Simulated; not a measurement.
F···C$_{2}$H$_{6}$S (SMILES [F-].CSC) (charge −1)

The calculation's input:

```
crystal:
  periodic: [false, false, false]
  atoms:
    - {symbol: F, position_ang: [0.558695, 1.190108, -1.838673]}
    - {symbol: C, position_ang: [0.736588, 0.336867, 1.335649]}
    - {symbol: S, position_ang: [-0.034168, -1.297485, 1.300029]}
    - {symbol: C, position_ang: [-1.089618, -1.108407, -0.154864]}
    - {symbol: H, position_ang: [0.801946, 0.699147, 0.284551]}
    - {symbol: H, position_ang: [1.730327, 0.226655, 1.776699]}
    - {symbol: H, position_ang: [0.152413, 1.032974, 1.944434]}
    - {symbol: H, position_ang: [-0.582941, -0.396951, -0.845841]}
    - {symbol: H, position_ang: [-1.200859, -2.093076, -0.615558]}
    - {symbol: H, position_ang: [-2.078223, -0.732306, 0.123799]}
basis:
  gaussian: {orbitals: "def2-TZVPPD.json"}
total_charge: -1
hamiltonian: {xc: pbe0, dispersion: d4}
output: {orbitals: {seedname: orbitals}}
```

Run with:

```sh
dft run in.yaml --threads 4 --pin off --events-out ev --progress --plain --max-ram 9574MiB
```

Geometry: rigid move from PBE0-D4/def2-TZVPD.

Level of theory: RKS PBE0-D4/def2-TZVPPD.

Q: What can the converged electron density and electron localisation function tell about the bonding?

A: C–S (1.81 Å): ρ at the midpoint is about 1.2 e/Å³; the ELF peaks at about 0.90 between the atoms (localised, covalent bonding).
C–H (1.09 Å): ρ is about 2 e/Å³ halfway; the ELF climbs to about 1 towards the hydrogen, as it does in any bond to H: a covalent bond by its length.

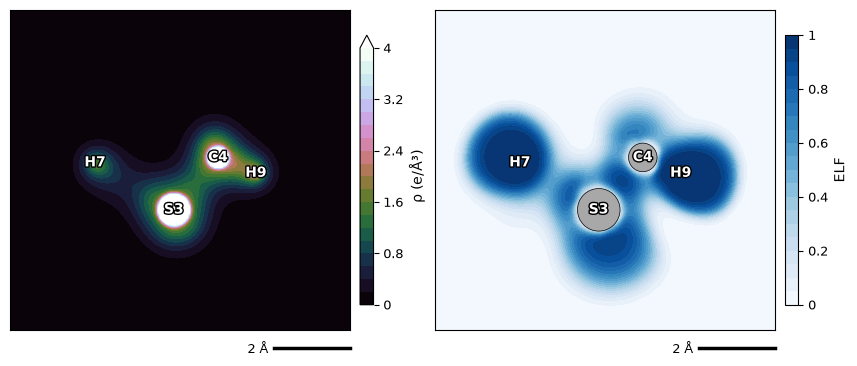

Computed electron density and electron localisation function on the plane of atoms S3, C4 and H9, in this order. Grey discs cover the atomic cores in the ELF map. 

Run time: the PBE0-D4/def2-TZVPPD run behind this (10 atoms in its input) needed 2.9 s (wall time) on 4 threads of Arm Neoverse V1. The host was shared with other jobs. The program was a development build.
